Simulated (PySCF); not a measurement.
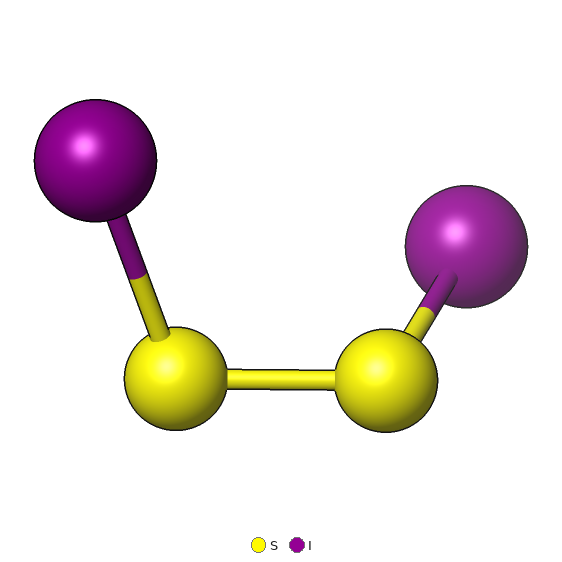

Computed geometry: PBE0/def2-SVP with core potentials optimisation. Method: RKS-based PBE0, S def2-SVP, I def2-SVP with ECP28; scalar-relativistic core potentials; density fitting (PySCF 2.14.0).

> Give the LUMO energy (Kohn–Sham orbital) at this level.

−3.34 eV.

> What is the harmonic zero-point energy?

9.2 kJ/mol.

> Estimate the HOMO energy (Kohn–Sham orbital).

−7.33 eV.

> Give the mean static polarisability at this level.

96.9 bohr³.

Timing: the PySCF run behind this (4 atoms in its input) took 26 s (wall time) on 4 threads (processor not recorded).
